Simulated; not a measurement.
## GaN (F-43m) under biaxial strain in the (001) plane

Wanted: the shifts of the zone-centre modes of GaN (F-43m) with strain.

Method: DFT LDA, scalar-relativistic, plane waves, PAW; PAW set soft_1.

## 1. Starting point

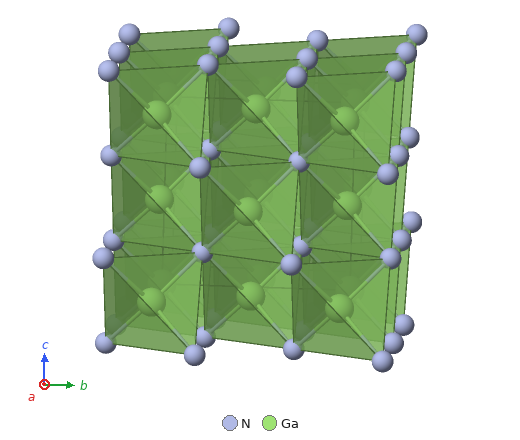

Start, viewed slightly off an axis; nitrogen light blue, gallium green. 2×1×1 cells are drawn. This picture shows the conventional cell, with its axes. Some periodic images of atoms are drawn too.

Structure file:

```cif
data_structure
_symmetry_space_group_name_H-M 'P 1'
_symmetry_Int_Tables_number 1
_cell_length_a 3.1869
_cell_length_b 3.1869
_cell_length_c 3.1869
_cell_angle_alpha 60.000
_cell_angle_beta 60.000
_cell_angle_gamma 60.000
_cell_volume 22.89
loop_
_atom_site_label
_atom_site_type_symbol
_atom_site_fract_x
_atom_site_fract_y
_atom_site_fract_z
_atom_site_occupancy
N1 N 0.25000 0.25000 0.25000 1
Ga2 Ga 0.00000 0.00000 0.00000 1
```

## 2. Bringing the structure to rest

The cell and atoms are relaxed, since residual forces and stress would shift the frequencies.

Input file input.yaml:

```yaml
crystal:
  lattice:
    - [0.0, 2.2535006075, 2.2535006075]
    - [2.2535006075, 0.0, 2.2535006075]
    - [2.2535006075, 2.2535006075, 0.0]
  atoms:
    - { symbol: "N", position: [0.25, 0.25, 0.25] }
    - { symbol: Ga, position: [0.0, 0.0, 0.0] }
kpoints:
  mp_grid: { grid: [10, 10, 10] }
hamiltonian:
  xc: lda
  pseudopotentials: { kind: paw, paw: { folder: soft_1 }, xc_functional: pbe }
scf:
  occupations: { method: gaussian, width: 0.02 }
output:
  forces: true
  stress: true
  eigenvalues: true
relax:
  adjacent_minimum: "off"
  f_tol: 0.005
  max_steps: 80
  cell: { stress_tol: 0.05 }
```

Started as:

```sh
> dft run input.yaml --threads 4 --pin off --max-ram 10240MiB --backend cpu --events-out ev --progress --plain --runs-dir out
```

Numbers of over 12 decimals in the logs are rounded to 6 here.

What it wrote:

```text
Engine: dft, x86_64-unknown-linux-gnu
Pseudopotentials: kind: paw
Pseudopotential: N, paw, valence charge 5, recommended cutoff 420 eV (normal), soft_1/N.paw
Pseudopotential: Ga, paw, valence charge 13, recommended cutoff 420 eV (normal), soft_1/Ga.paw
Functional definition: SPW92
  exchange = slater_x
  correlation = pw_c
Crystal: 2 atoms, lattice volume = 22.888 Å³
Basis set: ecut = 420 eV, 459 PW (Γ)
Bands: 13, of which v1, the nominal top of the filled ones, is band 9 counted from 1 (8 counted from 0)
Symmetry: 24 space group operations
Space group: F-43m (ITA 216), of the structure as read, at distance tolerance 2.8e-5 Å
k-points: 47 of 1000 (time reversal used)
Non-local potential: N, projectors of the file, l = 0: 2, l = 1: 2, l = 2: 1
Non-local potential: Ga, projectors of the file, l = 0: 2, l = 1: 2, l = 2: 3, l = 3: 1
PAW form: soft (Blöchl's): semilocal exchange-correlation on the pseudo side does not see the compensation charge
PAW frozen core: N, regenerated for the run's functional, and the local potential with it (the file was generated under x = pbe(κ = 0.804, μ = 0.219515), c = pbe(β = 0.066725))
PAW frozen core: Ga, regenerated for the run's functional, and the local potential with it (the file was generated under x = pbe(κ = 0.804, μ = 0.219515), c = pbe(β = 0.066725))
PAW one-centre angular grid: N, 110 points (default); XC on 64 Gauss nodes
PAW one-centre angular grid: Ga, 590 points (default); XC on 64 Gauss nodes
Initial density: superposition of atomic densities (chi_scale 0.1, normalization cell, long waves kept (reshape's long-wave potential 0.00 eV rms))
Initial wavefunctions: pseudopotential atomic-orbital guess
Functional: x = slater, c = lda
SCF iter   1: F=—  HF=-4082.668763 eV  |F-HF|=—  |Δ(HF+E_count)|=         —  Δρ=1.02e-1  dr2=2.07e0  ethr=3.10e-3  ⟨swp⟩=4.8  Hψ=3139  notcnv=0
preconditioner: auto → none  [insulator: Δε(μ)=2.582 eV  Ē_g=19.053 eV  σ=0.020 eV  W_gap=1.00  n_scr=8 (ndim 8)  ℏωp=32.9 eV  f_vac=0.000  D(μ)=0.00/eV (n_scr^D=0)  ε∞_Penn≈4.0]
SCF iter   2: F=—  HF=-4082.150932 eV  |F-HF|=—  |Δ(HF+E_count)|=   5.18e-1  Δρ=3.89e-2  dr2=2.88e-1  ethr=3.10e-3  ⟨swp⟩=2.6  Hψ=1415  notcnv=0
SCF iter   3: F=—  HF=-4082.079172 eV  |F-HF|=—  |Δ(HF+E_count)|=   7.18e-2  Δρ=1.14e-2  dr2=1.19e-2  ethr=1.60e-3  ⟨swp⟩=2.9  Hψ=1164  notcnv=0
SCF iter   4: F=—  HF=-4082.071535 eV  |F-HF|=—  |Δ(HF+E_count)|=   7.64e-3  Δρ=1.81e-3  dr2=3.04e-4  ethr=6.64e-5  ⟨swp⟩=2.0  Hψ=1273  notcnv=0
SCF iter   5: F=—  HF=-4082.071384 eV  |F-HF|=—  |Δ(HF+E_count)|=   1.51e-4  Δρ=2.82e-4  dr2=6.51e-6  ethr=1.69e-6  ⟨swp⟩=2.0  Hψ=1216  notcnv=0
SCF iter   6: F=—  HF=-4082.071387 eV  |F-HF|=—  |Δ(HF+E_count)|=   2.96e-6  Δρ=1.69e-5  dr2=3.23e-8  ethr=5.56e-10  ⟨swp⟩=3.6  Hψ=3070  notcnv=0
SCF iter   7: F=-4082.071387 eV  HF=-4082.071387 eV  |F-HF|=4.09e-12  |Δ(HF+E_count)|=   4.52e-9  Δρ=1.03e-6  dr2=9.94e-11  ethr=1.80e-10  ⟨swp⟩=1.9  Hψ=2061  notcnv=0
SCF 1 converged in 7 iterations: F = -4082.071387 eV  dr2 = 9.94e-11
  greatest PAW one-centre occupation: 0.996 electrons in one spin orbital (limit 2), on the Ga atom at site 1 (counted from 0), in its partial waves of l = 2
relax step   1: F+E_penalty+E_count = -4082.07138677 eV  Δ(F+E_penalty+E_count) = +0.000e0 eV  max|allowed force component| = 5.551e-17 eV/Å  Δτ_max = 0.0000 Å  P = -6.500 GPa  Ω = 22.888 Å³  (7 SCF iters, dr2 threshold 1.00e-7 eV, accepted)
Crystal: 2 atoms, lattice volume = 22.421 Å³
Basis set: ecut = 420 eV, 411 PW (Γ)
Initial density: handed on by an earlier stage of this run
Initial wavefunctions: those handed on with the density
iter 1 solved again at ethr=2.24e-5 eV; its pass at ethr=3.10e-3 eV (dr2=4.02e-3 eV) is discarded
SCF iter   1: F=—  HF=-4082.087159 eV  |F-HF|=—  |Δ(HF+E_count)|=         —  Δρ=4.12e-3  dr2=4.09e-3  ethr=2.24e-5  ⟨swp⟩=1.0  Hψ=3928  notcnv=0
preconditioner: auto → none  [insulator: Δε(μ)=1.904 eV  Ē_g=18.830 eV  σ=0.020 eV  W_gap=1.00  n_scr=8 (ndim 8)  ℏωp=33.3 eV  f_vac=0.000  D(μ)=0.00/eV (n_scr^D=0)  ε∞_Penn≈4.1]
SCF iter   2: F=—  HF=-4082.086102 eV  |F-HF|=—  |Δ(HF+E_count)|=   1.06e-3  Δρ=1.34e-3  dr2=4.96e-4  ethr=2.24e-5  ⟨swp⟩=2.7  Hψ=1027  notcnv=0
SCF iter   3: F=—  HF=-4082.085976 eV  |F-HF|=—  |Δ(HF+E_count)|=   1.26e-4  Δρ=3.72e-4  dr2=1.44e-5  ethr=2.75e-6  ⟨swp⟩=2.6  Hψ=979  notcnv=0
SCF iter   4: F=—  HF=-4082.085965 eV  |F-HF|=—  |Δ(HF+E_count)|=   1.09e-5  Δρ=1.07e-4  dr2=1.07e-6  ethr=8.00e-8  ⟨swp⟩=2.1  Hψ=958  notcnv=0
iter 5 did not close the SCF: its close was put off for the readings that it lacked (scf_convergence_deferred on its scf_iter line)
SCF iter   5: F=-4082.085965 eV  HF=-4082.085965 eV  |F-HF|=4.37e-9  |Δ(HF+E_count)|=   9.96e-8  Δρ=1.09e-5  dr2=9.02e-9  ethr=5.94e-9  ⟨swp⟩=2.1  Hψ=1030  notcnv=0
SCF iter   6: F=-4082.085965 eV  HF=-4082.085965 eV  |F-HF|=1.64e-11  |Δ(HF+E_count)|=   6.54e-9  Δρ=8.34e-7  dr2=8.40e-11  ethr=5.01e-11  ⟨swp⟩=1.1  Hψ=1936  notcnv=0
SCF 2 converged in 6 iterations: F = -4082.085965 eV  dr2 = 8.40e-11
relax step   2: F+E_penalty+E_count = -4082.08596511 eV  Δ(F+E_penalty+E_count) = -1.458e-2 eV  max|allowed force component| = 2.660e-17 eV/Å  Δτ_max = 0.0000 Å  P = -2.697 GPa  Ω = 22.421 Å³  energy of the carried Pulay correction = +1.081e-3 eV  (6 SCF iters, dr2 threshold 2.00e-7 eV, accepted)
Crystal: 2 atoms, lattice volume = 22.102 Å³
iter 1 solved again at ethr=1.11e-5 eV; its pass at ethr=3.10e-3 eV (dr2=2.00e-3 eV) is discarded
SCF iter   1: F=—  HF=-4082.089884 eV  |F-HF|=—  |Δ(HF+E_count)|=         —  Δρ=2.94e-3  dr2=2.04e-3  ethr=1.11e-5  ⟨swp⟩=1.4  Hψ=3580  notcnv=0
preconditioner: auto → none  [insulator: Δε(μ)=1.988 eV  Ē_g=18.939 eV  σ=0.020 eV  W_gap=1.00  n_scr=8 (ndim 8)  ℏωp=33.5 eV  f_vac=0.000  D(μ)=0.00/eV (n_scr^D=0)  ε∞_Penn≈4.1]
SCF iter   2: F=—  HF=-4082.089353 eV  |F-HF|=—  |Δ(HF+E_count)|=   5.31e-4  Δρ=9.57e-4  dr2=2.48e-4  ethr=1.11e-5  ⟨swp⟩=2.6  Hψ=1011  notcnv=0
SCF iter   3: F=—  HF=-4082.089290 eV  |F-HF|=—  |Δ(HF+E_count)|=   6.24e-5  Δρ=2.92e-4  dr2=8.82e-6  ethr=1.38e-6  ⟨swp⟩=2.9  Hψ=1002  notcnv=0
SCF iter   4: F=—  HF=-4082.089283 eV  |F-HF|=—  |Δ(HF+E_count)|=   7.33e-6  Δρ=8.23e-5  dr2=6.01e-7  ethr=4.90e-8  ⟨swp⟩=2.2  Hψ=974  notcnv=0
iter 5 did not close the SCF: its close was put off for the readings that it lacked (scf_convergence_deferred on its scf_iter line)
SCF iter   5: F=-4082.089283 eV  HF=-4082.089283 eV  |F-HF|=1.06e-9  |Δ(HF+E_count)|=   8.80e-8  Δρ=6.35e-6  dr2=3.18e-9  ethr=3.34e-9  ⟨swp⟩=2.0  Hψ=859  notcnv=0
SCF iter   6: F=-4082.089283 eV  HF=-4082.089283 eV  |F-HF|=1.05e-10  |Δ(HF+E_count)|=   2.03e-9  Δρ=8.27e-7  dr2=9.95e-11  ethr=1.76e-11  ⟨swp⟩=1.3  Hψ=1863  notcnv=0
SCF 3 converged in 6 iterations: F = -4082.089283 eV  dr2 = 9.95e-11
relax step   3: F+E_penalty+E_count = -4082.08928301 eV  Δ(F+E_penalty+E_count) = -3.318e-3 eV  max|allowed force component| = 3.701e-17 eV/Å  Δτ_max = 0.0000 Å  P = +0.160 GPa  Ω = 22.102 Å³  energy of the carried Pulay correction = +1.833e-3 eV  (6 SCF iters, dr2 threshold 2.00e-7 eV, accepted)
[...]
relax step   4: F+E_penalty+E_count = -4082.08924968 eV  Δ(F+E_penalty+E_count) = +3.333e-5 eV  max|allowed force component| = 3.412e-17 eV/Å  Δτ_max = 0.0000 Å  P = -0.004 GPa  Ω = 22.119 Å³  energy of the carried Pulay correction = +1.791e-3 eV  (6 SCF iters, dr2 threshold 6.44e-8 eV, accepted)
[...]
relax step   5: F+E_penalty+E_count = -4082.08780461 eV  Δ(F+E_penalty+E_count) = +1.445e-3 eV  max|allowed force component| = 1.735e-17 eV/Å  Δτ_max = 0.0000 Å  P = -0.107 GPa  Ω = 22.119 Å³  stress off target by 1.07e-1 GPa  SCF on the basis re-selected at this cell (its energy is not comparable with the rows above)  (6 SCF iters)
[...]
relax step   6: F+E_penalty+E_count = -4082.08783562 eV  Δ(F+E_penalty+E_count) = -3.101e-5 eV  max|allowed force component| = 1.503e-17 eV/Å  Δτ_max = 0.0000 Å  P = -0.001 GPa  Ω = 22.108 Å³  energy of the carried Pulay correction = +2.715e-5 eV  (6 SCF iters, dr2 threshold 2.85e-8 eV, accepted)
iter 1 solved again at ethr=2.05e-8 eV; its pass at ethr=3.10e-3 eV (dr2=3.68e-6 eV) is discarded
SCF iter   1: F=—  HF=-4082.087777 eV  |F-HF|=—  |Δ(HF+E_count)|=         —  Δρ=5.48e-6  dr2=9.93e-10  ethr=2.05e-8  ⟨swp⟩=3.2  Hψ=4954  notcnv=0
preconditioner: auto → none  [insulator: Δε(μ)=1.961 eV  Ē_g=18.927 eV  σ=0.020 eV  W_gap=1.00  n_scr=8 (ndim 8)  ℏωp=33.5 eV  f_vac=0.000  D(μ)=0.00/eV (n_scr^D=0)  ε∞_Penn≈4.1]
SCF iter   2: F=—  HF=-4082.087778 eV  |F-HF|=—  |Δ(HF+E_count)|=   1.60e-6  Δρ=2.80e-6  dr2=2.96e-10  ethr=5.52e-12  ⟨swp⟩=2.0  Hψ=1024  notcnv=0
SCF iter   3: F=—  HF=-4082.087778 eV  |F-HF|=—  |Δ(HF+E_count)|=  1.44e-10  Δρ=6.47e-7  dr2=2.18e-11  ethr=1.65e-12  ⟨swp⟩=2.3  Hψ=1011  notcnv=0
iter 4 did not close the SCF: its close was put off for the readings that it lacked (scf_convergence_deferred on its scf_iter line)
SCF iter   4: F=-4082.087778 eV  HF=-4082.087778 eV  |F-HF|=1.36e-12  |Δ(HF+E_count)|=  2.27e-11  Δρ=1.50e-7  dr2=1.38e-12  ethr=1.00e-12  ⟨swp⟩=2.0  Hψ=832  notcnv=0
iter 5 did not close the SCF: its close was put off for the readings that it lacked (scf_convergence_deferred on its scf_iter line)
SCF iter   5: F=-4082.087778 eV  HF=-4082.087778 eV  |F-HF|=9.09e-13  |Δ(HF+E_count)|=  4.55e-13  Δρ=1.25e-8  dr2=8.04e-15  ethr=1.00e-12  ⟨swp⟩=1.0  Hψ=611  notcnv=0
iter 6 did not close the SCF: its close was put off for the readings that it lacked (scf_convergence_deferred on its scf_iter line)
SCF iter   6: F=-4082.087778 eV  HF=-4082.087778 eV  |F-HF|=9.09e-13  |Δ(HF+E_count)|=  1.36e-12  Δρ=1.56e-9  dr2=1.97e-16  ethr=1.00e-12  ⟨swp⟩=1.0  Hψ=611  notcnv=0
iter 7 did not close the SCF: its close was put off for the readings that it lacked (scf_convergence_deferred on its scf_iter line)
SCF iter   7: F=-4082.087778 eV  HF=-4082.087778 eV  |F-HF|=0.00e0  |Δ(HF+E_count)|=    0.00e0  Δρ=2.17e-10  dr2=5.93e-18  ethr=1.00e-12  ⟨swp⟩=1.0  Hψ=611  notcnv=0
SCF iter   8: F=-4082.087778 eV  HF=-4082.087778 eV  |F-HF|=9.09e-13  |Δ(HF+E_count)|=    0.00e0  Δρ=3.19e-11  dr2=1.34e-19  ethr=1.00e-12  ⟨swp⟩=1.2  Hψ=1464  notcnv=0
SCF 7 converged in 8 iterations: F = -4082.087778 eV  dr2 = 1.34e-19
relax step   7: F+E_penalty+E_count = -4082.08777815 eV  Δ(F+E_penalty+E_count) = +5.747e-5 eV  max|allowed force component| = 1.156e-17 eV/Å  Δτ_max = 0.0000 Å  P = -0.001 GPa  Ω = 22.108 Å³  stress off target by 1.38e-3 GPa  SCF on the basis re-selected at this cell (its energy is not comparable with the rows above)  (8 SCF iters)
basis re-selected at this cell: Δ(F+E_penalty+E_count) = +5.747e-5 eV, ΔP = -0.001 GPa vs the last step (what re-selecting the basis moved, of the pressure what is left beyond the Pulay correction that the steps carried, after the strain that the cell walked since its last selection, with what the two solves' SCF thresholds leave and, on support functions, any second-order correction that the steps lacked; it is no m [...]
SCF converged after 8 iterations
Free energy (F): -4082.087778 eV
Harris-Foulkes:  -4082.087778 eV  (|F-HF|=9.09e-13)
Internal energy: -4082.087778 eV  (E = F + TS)
E sigma→0 (E₀):  -4082.087778 eV
Fermi energy:    10.786264 eV
--- Per-component energies (eV) ---
  E_band       = -4.800309
  E_kinetic    = 241.784932
  E_local      = -1390.188623  (includes V_loc(G=0)·N_el)
  E_nonlocal   = -51.791858
  E_hartree    = 883.352142
  E_xc         = -121.845786
  E_vxc        = -131.438246  (∫ρ·V_xc dr)
  E_paw        = -2039.317283  (= ΣΔE_a)
  E_vpaw       = -439.871437  (= ΣTr[D̂ρ^β])
  E_aug_tail   = 0.000639  (compensation charges beyond the density's cutoff)
  E_ewald      = -1605.890465
  E_core_change = 1.808525  (= ΣΔE_core)
  E_smearing   = -0.000000  (= −TS)
  E_closure    = 0.000000  (closes the sum)
  Σ components = -4082.087778   (vs F -4082.087778, Δ=0.00e0)
--- Forces (eV/Å), atoms counted from 1 ---
  atom   1  N     -0.00000000     0.00000000     0.00000000
  atom   2  Ga    -0.00000000     0.00000000     0.00000000
  max |Σ_I F_I| component: 5.09e-17 eV/Å
--- Stress (GPa, compression-positive) ---
       -0.001384      -0.000000      -0.000000
       -0.000000      -0.001384       0.000000
       -0.000000       0.000000      -0.001384
  P = ⅓ Tr σ = -0.0014 GPa (-0.014 kbar)
--- Band table (eV; the first three rows and the last of 47) ---
  k-point 0: bands = [... 5 lower, -3.4683, 9.8055, 9.8055, 9.8055, 11.7668, 20.1474, 20.1474, 20.1474]
  k-point 1: bands = [... 5 lower, -3.4698, 8.7244, 9.6920, 9.6920, 12.5799, 19.6436, 20.3182, 20.3182]
  k-point 2: bands = [... 5 lower, -3.4687, 6.8628, 9.4143, 9.4143, 13.6387, 18.8623, 20.5904, 20.5904]
  k-point 46: bands = [... 5 lower, -1.3030, 3.8369, 6.0209, 6.0263, 15.6019, 18.1657, 20.6834, 20.9635]
--- Relaxed structure (5 steps of the walk, 5 accepted, 2 SCFs on fresh bases) ---
  F+E_penalty+E_count = -4082.08777815 eV   max|allowed force component| = 1.156e-17 eV/Å   (the final SCF, on the basis selected at the relaxed cell)
  cell:  # Å, volume = 22.1077 Å³
    - [0, 2.227603, 2.227603]
    - [2.227603, 0, 2.227603]
    - [2.227603, 2.227603, 0]
  atoms:
    - { symbol: N, position: [0.25, 0.25, 0.25] }
    - { symbol: Ga, position: [0, 0, 0] }
```

Run time: 7.2 s. Hardware: 4 threads of Intel Xeon at 2.70GHz, shared host; peak memory 0.35 GiB.

The steps of the relaxation:

```
step  energy less that of the first step (eV)  largest force component (eV/Å)  pressure (GPa)  volume (Å³)
   1                                   0.0000                          0.0000           -6.50        22.89
   2                                  -0.0146                          0.0000           -2.70        22.42
   3                                  -0.0179                          0.0000            0.16        22.10
   4                                  -0.0179                          0.0000            0.00        22.12
  5*                                  -0.0164                          0.0000           -0.11        22.12
   6                                  -0.0164                          0.0000            0.00        22.11
  7*                                  -0.0164                          0.0000            0.00        22.11
```

Relaxation steps marked * repeat the geometry before them on a plane-wave basis chosen anew for their cell, so energy and pressure can jump there.

The run keeps the 24 symmetry operations that it works with, so distortions that break them were not tested.

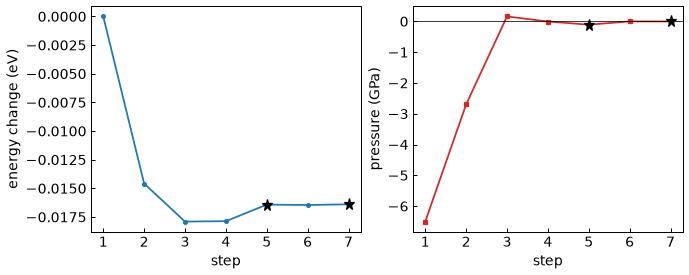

Energy and pressure along the relaxation. Stars mark steps on a basis chosen anew.

```
conventional cell, symmetrised  before  after  change
                         a (Å)   4.507  4.455  -1.1 %
                         b (Å)   4.507  4.455  -1.1 %
                         c (Å)   4.507  4.455  -1.1 %
              volume (Å³/atom)   11.44  11.05  -3.4 %
```

Final coordinates:

```xyz
2
Lattice="0.0000 2.2276 2.2276 2.2276 0.0000 2.2276 2.2276 2.2276 0.0000" Properties=species:S:1:pos:R:3 pbc="T T T"
N     1.1138    1.1138    1.1138
Ga    0.0000    0.0000    0.0000
```

Numbers from this step:

```
pressure          : -0.001384 GPa
gap on the k-mesh : 1.961 eV
volume per atom   : 11.05 Å³
```

In this step the volume went from 11.44 to 11.05 Å³/atom.

## 3. Tight relaxation

Phonons need small forces and stress, so the relaxation is finished with tight tolerances on 12×12×12 k points.

input.yaml, the sections that differ from step 2:

```yaml
crystal:
  lattice:
    - [0.0, 2.227602511, 2.227602511]
    - [2.227602511, 0.0, 2.227602511]
    - [2.227602511, 2.227602511, 0.0]
  atoms:
    - { symbol: "N", position: [0.25, 0.25, 0.25] }
    - { symbol: Ga, position: [0.0, 0.0, 0.0] }
kpoints:
  mp_grid: { grid: [12, 12, 12] }
scf:
  occupations: { method: fixed }
relax:
  adjacent_minimum: "off"
  f_tol: 0.001
  max_steps: 60
  cell: { stress_tol: 0.01 }
# hamiltonian, output: as in step 2
```

What it wrote:

```text
[...]
Crystal: 2 atoms, lattice volume = 22.108 Å³
Basis set: ecut = 420 eV, 411 PW (Γ)
Bands: 13, of which v1, the nominal top of the filled ones, is band 9 counted from 1 (8 counted from 0)
Symmetry: 24 space group operations
[...]
k-points: 72 of 1728 (time reversal used)
[...]
k-point 71: bands = [... 5 lower, -1.2721, 3.8936, 5.9120, 5.9422, 15.9946, 18.3826, 20.2309, 20.8609]
--- Relaxed structure (1 steps of the walk, 1 accepted, 1 SCFs on fresh bases) ---
[...]
cell:  # Å, volume = 22.1077 Å³
    - [0.0, 2.227602511, 2.227602511]
    - [2.227602511, 0.0, 2.227602511]
    - [2.227602511, 2.227602511, 0.0]
  atoms:
    - { symbol: N, position: [0.250000, 0.250000, 0.250000] }
    - { symbol: Ga, position: [0.0, 0.0, 0.0] }
[key lines of the parts left out:]
SCF converged after 5 iterations
Free energy (F): -4082.087848 eV
Fermi energy:    9.805454 eV
P = ⅓ Tr σ = -0.0007 GPa (-0.007 kbar)
```

Run time: 2.4 s. Hardware: 4 threads; peak memory 0.35 GiB; 7.3 s of CPU time.

Little changed from the start: no atom moved by 0.005 Å and no cell edge by 0.1 %.

This step gave:

- pressure: -7.36e-4 GPa

The forces vanish by symmetry and the pressure is -0.001 GPa, within the tolerances set. The cell now holds 11.05 Å³/atom.

[end of part 1 of 3]

[Logs are printed without paths, hosts, clocks, repeated set-up lines and the standing remarks that a program may print on its own settings, such as how far it seeks lower states.]

[Hosts, paths, dates, database ids (printed as entryN), source tags and the programs' standing remarks are cut or masked in the printed files.]
